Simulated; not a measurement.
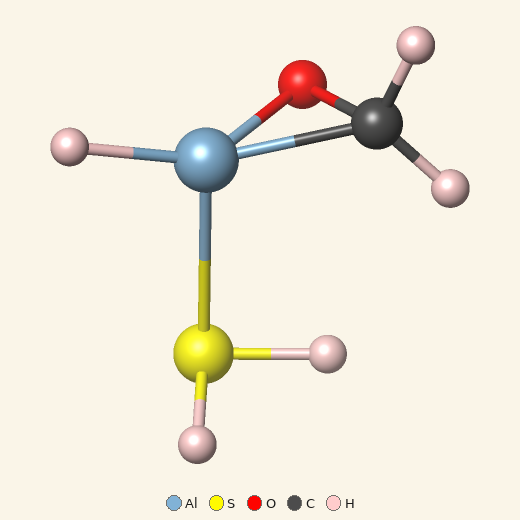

The picture comes from a calculation with the program.

A ball-and-stick model of a molecule.

### Give the formula.

CH₅AlOS, 9 atoms: 1 carbon, 5 hydrogen, 1 aluminium, 1 oxygen and 1 sulfur.

### What is the point group of this geometry?

C1.

### How many bonds of each kind are drawn?

2 C–H, 2 S–H, 1 Al–S, 1 C–Al, 1 C–O, 1 Al–O, 1 Al–H. Sticks follow a distance rule.

Timing: the PBE0-D4/def2-TZVP run behind this (9 atoms in its input) took 27 s of wall time on 4 threads of Arm Neoverse V2. The host was shared, and the program was a development build.
